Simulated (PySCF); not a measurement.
**[BPH4]− (SMILES [BH2-]P): levels of theory compared**

Wanted: a comparison of 3 runs (U-r2SCAN/STO-6G, NEVPT2(3,3)/STO-6G, FCI/STO-6G) of [BPH4]−. Input form: a Python script.

Program for the calculation: PySCF 2.14.0.

2 further runs of the same task are left out: 2 set aside as unsound or not needed.

## (1) Starting point

[BPH4]− has 6 atoms, charge -1, and is taken as a doublet. As SMILES, `[BH2-]P`. The B1–H3 distance was set to 1.793 Å, away from the relaxed value. At this shape a bond of the SMILES string is far longer than usual.

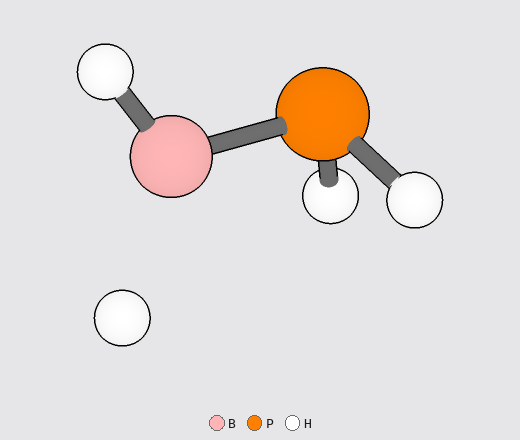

Viewed from a chosen angle; boron pink, phosphorus orange, hydrogen white.

## (2) The energy at U-r2SCAN/STO-6G (run 1)

The input, job.py:

```python
from pyscf import gto, dft

molecule = gto.Mole()
molecule.atom = [
    ('B', (0.624952, -0.743402, -0.163798)),
    ('P', (1.161122, 1.020478, -0.170078)),
    ('H', (-1.074820, -1.226640, 0.137320)),
    ('H', (1.454142, -1.572302, -0.366678)),
    ('H', (0.144632, 1.714718, -0.916838)),
    ('H', (0.523082, 1.612588, 0.978172)),
]
molecule.basis = 'sto-6g'
molecule.spin = 1
molecule.max_memory = 1860
molecule.verbose = 3
molecule.charge = -1
molecule.build()

ks = dft.UKS(molecule)
ks.xc = 'r2scan'
ks.conv_tol = 1e-10
ks.grids.level = 5
ks.kernel()
if not ks.converged:
    ks = ks.newton().run(ks.mo_coeff, ks.mo_occ)

energy = ks.e_tot
print(f'total energy: {energy:.8f} hartree')
```

Command:

```sh
$ OMP_NUM_THREADS=1 python job.py
```

Output:

```text
WARN: HOMO -0.0725828130185172 >= LUMO -0.0725828130185176

converged SCF energy = -367.029767098733  <S^2> = 0.76854347  2S+1 = 2.0184583
total energy: -367.02976710 hartree
```

Run time: 8.4 s. Hardware: 1 thread of Intel Xeon Platinum 8488C (Sapphire Rapids), shared host; peak memory 0.21 GiB.

## (3) The energy at NEVPT2(3,3)/STO-6G (run 2)

The input, start.xyz:

```xyz
6

B      0.624952    -0.743402    -0.163798
P      1.161122     1.020478    -0.170078
H     -1.074820    -1.226640     0.137320
H      1.454142    -1.572302    -0.366678
H      0.144632     1.714718    -0.916838
H      0.523082     1.612588     0.978172
```

The input, input.py:

```python
import numpy
from pyscf import gto, scf, mp, mcscf, mrpt

mol = gto.M(
    atom='start.xyz',
    spin=1,
    verbose=3,
    max_memory=1860,
    basis='sto-6g',
    charge=-1,
)

mf = mol.ROHF()
mf.conv_tol = 1e-10
mf.kernel()
if not mf.converged:
    mf = mf.newton().run(mf.mo_coeff, mf.mo_occ)

pt = mp.MP2(scf.addons.convert_to_uhf(mf)).run()
noons, natorbs = mcscf.addons.make_natural_orbitals(pt)
print('natural occupations', numpy.round(noons[:40], 4))
cas = mcscf.CASSCF(mf, 3, 3)
cas.fix_spin_(ss=0.75)
cas.natorb = True
cas.kernel(natorbs)
e_pt2 = mrpt.NEVPT(cas).kernel()
energy = cas.e_tot + e_pt2
print('Final energy', energy)
```

Command:

```sh
$ OMP_NUM_THREADS=1 python input.py
```

Output:

```text
converged SCF energy = -366.171723066203
E(UMP2) = -366.25373683972  E_corr = -0.0820137735173005
E(SCS-UMP2) = -366.265187312355  E_corr = -0.0934642461516573
natural occupations [2.     2.     1.9999 1.9999 1.9999 1.9999 1.996  1.99   1.9896 1.9857
 1.9851 1.9694 0.999  0.0332 0.0179 0.0139 0.0113 0.0092]
CASSCF energy = -366.210320251953
CASCI E = -366.210320251953  E(CI) = -1.29820910689540  S^2 = 0.7500000
Sr    (-1)',   E = -0.00064020998515
Si    (+1)',   E = -0.00065889968471
Sijrs (0)  ,   E = -0.04585275895186
Sijr  (+1) ,   E = -0.00434363813711
Srsi  (-1) ,   E = -0.00300991149291
Srs   (-2) ,   E = -0.00013151298335
Sij   (+2) ,   E = -0.00035139285754
Sir   (0)' ,   E = -0.00662403550055
Nevpt2 Energy = -0.061612359593171
Final energy -366.2719326115464
```

It took 0.93 s on 1 thread of Intel Xeon Platinum 8488C (Sapphire Rapids), shared host; peak memory 0.12 GiB.

## (4) A single-point energy at FCI/STO-6G (run 3)

The input, run.py:

```python
from pyscf import gto, mcscf

mol = gto.M(
    atom='''
B      1.180988    -1.404826    -0.309533
P      2.194203     1.928424    -0.321401
H     -2.031115    -2.318014     0.259497
H      2.747930    -2.971220    -0.692921
H      0.273315     3.240347    -1.732573
H      0.988482     3.047350     1.848477
''',
    spin=1,
    charge=-1,
    basis='sto-6g',
    max_memory=1860,
    unit='bohr',
    verbose=4,
)

myscf = mol.ROHF()
myscf.conv_tol = 1e-10
myscf.kernel()
if not myscf.converged:
    myscf = myscf.newton().run(myscf.mo_coeff, myscf.mo_occ)

cas = mcscf.CASCI(myscf, myscf.mo_coeff.shape[-1] - 6, (mol.nelec[0] - 6, mol.nelec[1] - 6))  # full CI above the frozen core
cas.fix_spin_(ss=0.75)
cas.kernel()
e_final = cas.e_tot
print('E(%s) = %.9f' % ('FCI', e_final))
```

Command:

```sh
$ OMP_NUM_THREADS=1 python run.py
```

Output:

```text
PySCF version 2.14.0

[INPUT] num. atoms = 6
[INPUT] num. electrons = 25
[INPUT] charge = -1
[INPUT] spin (= nelec alpha-beta = 2S) = 1
[INPUT] symmetry False subgroup None
[INPUT] Mole.unit = bohr
[INPUT] Symbol           X                Y                Z      unit          X                Y                Z       unit  Magmom
[INPUT]  1 B      0.624951935970  -0.743401904508  -0.163797809628 AA    1.180988000000  -1.404826000000  -0.309533000000 Bohr   0.0
[INPUT]  2 P      1.161122223732   1.020478033791  -0.170078084767 AA    2.194203000000   1.928424000000  -0.321401000000 Bohr   0.0
[INPUT]  3 H     -1.074819770758  -1.226640183394   0.137319898702 AA   -2.031115000000  -2.318014000000   0.259497000000 Bohr   0.0
[INPUT]  4 H      1.454141933203  -1.572301912630  -0.366678002168 AA    2.747930000000  -2.971220000000  -0.692921000000 Bohr   0.0
[INPUT]  5 H      0.144632069403   1.714717787873  -0.916838147855 AA    0.273315000000   3.240347000000  -1.732573000000 Bohr   0.0
[INPUT]  6 H      0.523082147805   1.612588173697   0.978171903310 AA    0.988482000000   3.047350000000   1.848477000000 Bohr   0.0

nuclear repulsion = 44.8843374203453
number of shells = 12
number of NR pGTOs = 108
number of NR cGTOs = 18
basis = sto-6g
ecp = {}

******** <class 'pyscf.scf.rohf.ROHF'> ********
method = ROHF
initial guess = minao
damping factor = 0
level_shift factor = 0
DIIS = <class 'pyscf.scf.diis.CDIIS'>
diis_start_cycle = 1
diis_space = 8
diis_damp = 0
SCF conv_tol = 1e-10
SCF conv_tol_grad = None
SCF max_cycles = 50
direct_scf = True
direct_scf_tol = 1e-13
num. doubly occ = 12  num. singly occ = 1
Set gradient conv threshold to 1e-05
init E= -365.913920314957
  HOMO = 0.0944648886179763  LUMO = 0.206328643102392  gap/eV = 3.04397
cycle= 1 E= -366.126520385931  delta_E= -0.213  |g|= 0.244  |ddm|= 1.99
  HOMO = 0.395370229145123  LUMO = 0.682453702843088  gap/eV = 7.81194
cycle= 2 E= -366.168259987514  delta_E= -0.0417  |g|= 0.0576  |ddm|= 0.419
  HOMO = 0.353710643607502  LUMO = 0.665445038933076  gap/eV = 8.48272
cycle= 3 E= -366.17149334697  delta_E= -0.00323  |g|= 0.0185  |ddm|= 0.153
  HOMO = 0.366302113195435  LUMO = 0.670630378446722  gap/eV = 8.28119
cycle= 4 E= -366.17171476386  delta_E= -0.000221  |g|= 0.00418  |ddm|= 0.038
  HOMO = 0.363376203735464  LUMO = 0.668923130462077  gap/eV = 8.31436
cycle= 5 E= -366.17172282438  delta_E= -8.06e-06  |g|= 0.000624  |ddm|= 0.00476
  HOMO = 0.363252105825504  LUMO = 0.668809253931071  gap/eV = 8.31463
cycle= 6 E= -366.171723104537  delta_E= -2.8e-07  |g|= 0.000101  |ddm|= 0.00137
  HOMO = 0.363245653678229  LUMO = 0.668814158032677  gap/eV = 8.31494
cycle= 7 E= -366.171723113262  delta_E= -8.73e-09  |g|= 1.99e-05  |ddm|= 0.000269
  HOMO = 0.363248495184022  LUMO = 0.668816236477008  gap/eV = 8.31492
cycle= 8 E= -366.171723113634  delta_E= -3.71e-10  |g|= 3.4e-06  |ddm|= 5.59e-05
  HOMO = 0.363248488665428  LUMO = 0.668816172606932  gap/eV = 8.31492
cycle= 9 E= -366.171723113647  delta_E= -1.34e-11  |g|= 5.18e-07  |ddm|= 1.08e-05
  HOMO = 0.363248449311767  LUMO = 0.668816155780964  gap/eV = 8.31492
Extra cycle  E= -366.171723113648  delta_E= -1.02e-12  |g|= 2.47e-07  |ddm|= 1.95e-06
converged SCF energy = -366.171723113648

******** <class 'pyscf.mcscf.casci.CASCI'> ********
CAS (7e+6e, 12o), ncore = 6, nvir = 0
natorb = False
canonicalization = True
sorting_mo_energy = False
******** <class 'pyscf.fci.addons.SpinPenaltyFCISolver'> ********
max. cycles = 200
conv_tol = 1e-08
davidson only = True
linear dependence = 1e-12
level shift = 0.001
max iter space = 12
nroots = 1
pspace_size = 400
spin = None
Density matrix diagonal elements [1.98888941 1.97105721 1.96417911 1.96998962 1.95348757 1.93593524
 0.99736201 0.09773392 0.04182143 0.03486799 0.02418037 0.02049612]
CASCI converged
CASCI E = -366.297419214342  E(CI) = -25.3284592254344  S^2 = 0.7500000
E(FCI) = -366.297419214
```

It took 8.1 s on 1 thread of Intel Xeon Platinum 8488C (Sapphire Rapids), shared host; peak memory 0.28 GiB.

## (5) Overview of the runs

```
run               level  integration grid      active selection  energy (Eh)  wall time
  1     U-r2SCAN/STO-6G                 5                     –  -367.029767      8.4 s
  2  NEVPT2(3,3)/STO-6G                 –  mp2 natural orbitals  -366.271933     0.93 s
  3          FCI/STO-6G                 –                     –  -366.297419      8.1 s
```

## (6) Results

```
                                          quantity          value
                               run 3: total energy  -366.29742 Eh
run 3: correlation energy (6 core orbitals frozen)     -125.7 mEh
```

What this shows: In runs 1, 2, 3 the HOMO lies above zero, so the outermost electron may be held by the basis alone. In runs 1, 2, 3 the basis is minimal, so the values are rough. All runs together took 17 s, the longest 8.4 s.
